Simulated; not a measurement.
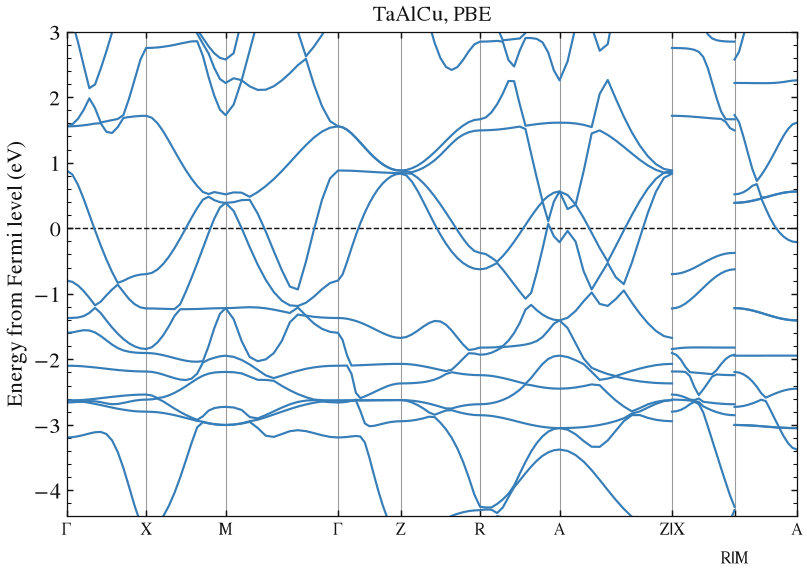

Band structure. Energies are counted from the Fermi level.

Question: Which Bravais lattice do the labels of the path belong to?

Answer: A primitive tetragonal lattice: the path Γ–X–M–Γ–Z–R–A–Z|X–R|M–A runs through the special points of its Brillouin zone.

The material is TaAlCu, space group P4/mmm (No. 123), 3 atoms in the cell.

Method: DFT PBE, scalar-relativistic, plane waves, PAW, no spin polarisation, 14×14×10 k mesh, 420 eV cutoff, Gaussian smearing of 0.1 eV.

Question: Metal, semiconductor or insulator?

Answer: A metal: 2 bands cross the Fermi level along this path.

Question: On which lines of the path do bands cross the Fermi level?

Answer: Bands cross the Fermi level on Γ–X, X–M, M–Γ, Γ–Z, Z–R, R–A, A–Z and M–A, and not on X–R.

The structure is an invented one, so it need not be a known or stable phase. Spin-orbit coupling is left out, which matters for Ta.

Timing: the PBE single point behind this (3 atoms in its input) took 68 s of wall time on one thread of Intel Xeon at 2.7 GHz, with a peak memory of 0.61 GiB. The host was shared with other jobs. The program was a development build.
